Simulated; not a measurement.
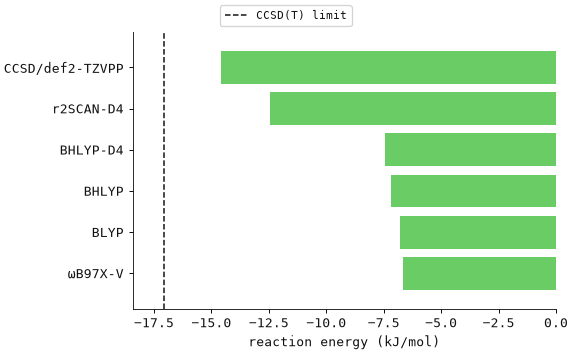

Electronic reaction energy of BHCl₂ (ClBCl) + CF₃ (F[C](F)F) [doublet] → BCl₂ (Cl[B]Cl) [doublet] + CHF₃ (FC(F)F) (SMILES in brackets) at several levels (functionals in def2-TZVPP unless a basis is named), isolated molecules at PBE0-D4 triple-zeta geometries, minima by their frequencies, no zero-point or thermal terms. The line is frozen-core CCSD(T) at the basis limit (MP2 extrapolated from triple and quadruple zeta, plus CCSD(T) less MP2 in a smaller set). No dispersion term is added to BHLYP and BLYP. The distance of CCSD/def2-TZVPP to the limit includes basis error.

### Which level comes closest to the line (CCSD(T) limit), and which misses most?

Closest CCSD/def2-TZVPP (−14.6 kJ/mol), against −17.1 kJ/mol; farthest ωB97X-V (−6.7 kJ/mol).

### Give the values.

| level | kJ/mol | less CCSD(T) limit |
| --- | --- | --- |
| CCSD/def2-TZVPP | −14.6 | 2.5 |
| r2SCAN-D4 | −12.5 | 4.6 |
| BHLYP-D4 | −7.4 | 9.6 |
| BHLYP | −7.2 | 9.9 |
| BLYP | −6.8 | 10.3 |
| ωB97X-V | −6.7 | 10.4 |
| CCSD(T) limit | −17.1 | 0.0 |
